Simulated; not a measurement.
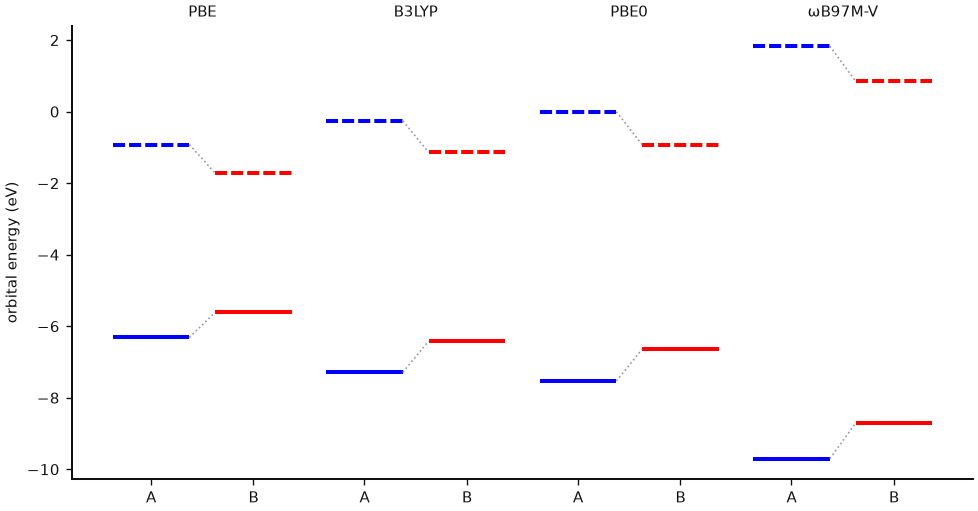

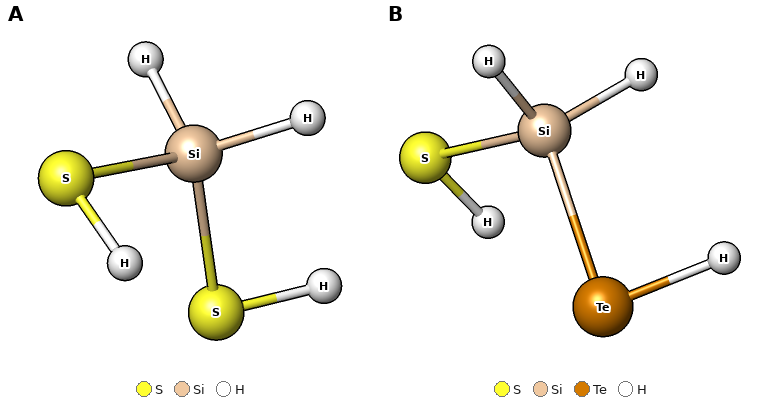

One change: A, SiH₄S₂ (SMILES S[SiH2]S), becomes B, SiH₄TeS (SMILES S[SiH2][TeH]). SH on Si is replaced by TeH. HOMO (solid) and LUMO (dashed) computed in def2-TZVPP at PBE0-D4/def2-TZVP geometries, both minima by their frequencies, gas phase. Empty levels above zero depend strongly on the basis.

**What does the change do to HOMO and LUMO?**

PBE: the HOMO rises by 0.70 eV, the LUMO falls by 0.79 eV, and the separation goes from 5.39 to 3.90 eV. B3LYP: the HOMO rises by 0.86 eV, the LUMO falls by 0.88 eV, and the separation goes from 7.02 to 5.28 eV. PBE0: the HOMO rises by 0.88 eV, the LUMO falls by 0.92 eV, and the separation goes from 7.53 to 5.73 eV. ωB97M-V: the HOMO rises by 0.98 eV, the LUMO falls by 0.98 eV, and the separation goes from 11.53 to 9.57 eV.

**Do the functionals agree on the effect?**

They agree on the direction for both levels; the HOMO shift lies between 0.70 and 0.98 eV and the LUMO shift between −0.98 and −0.79 eV, while the separations themselves differ by up to 6.1 eV between functionals.

Caveats: core potentials past krypton; spin-orbit coupling is left out, and with Te it can shift these values.
